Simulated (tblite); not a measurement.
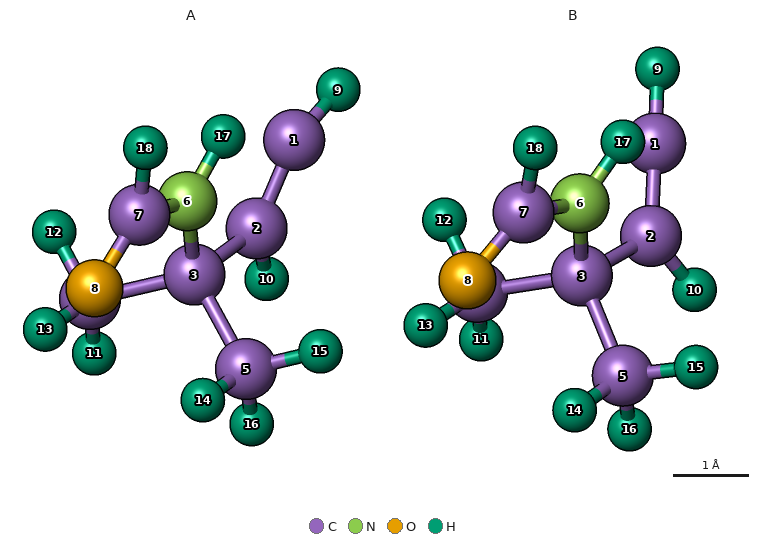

Two geometries of C$_{6}$H$_{10}$NO (multiplicity 2), drawn at one scale. One is the start of a relaxation, the other its converged end. The picture is a ball-and-stick view, seen from a free direction.

The calculation used tblite, GFN2-xTB geometry optimisation, gas phase. 

**Which geometry has the lower energy?**

Structure A is the relaxed one. The atom that moves furthest after the best rigid fit is an H atom (0.91 Å). By element the largest moves are H 0.91 Å, C 0.50 Å, O 0.16 Å, N 0.15 Å. Near-neighbour distances that change, for instance: C–C 1.320 → 1.290 Å, C–N 1.365 → 1.340 Å, C–H 1.078 → 1.095 Å, C–H 1.102 → 1.088 Å. Bond angles that change, for instance: C–C–H 179.2° → 141.6°, C–C–H 115.7° → 123.1°, C–C–H 117.1° → 112.5°. Groups turn about C–C by about 40°. Over 93 geometry steps the energy falls by 29.1 kJ/mol.

Cost: the GFN2-xTB geometry optimisation behind this (18 atoms in its input) needed 0.49 s (wall time) on one thread of Arm Neoverse V2, with a peak memory of 0.18 GiB. The host was shared, so the time is rough.
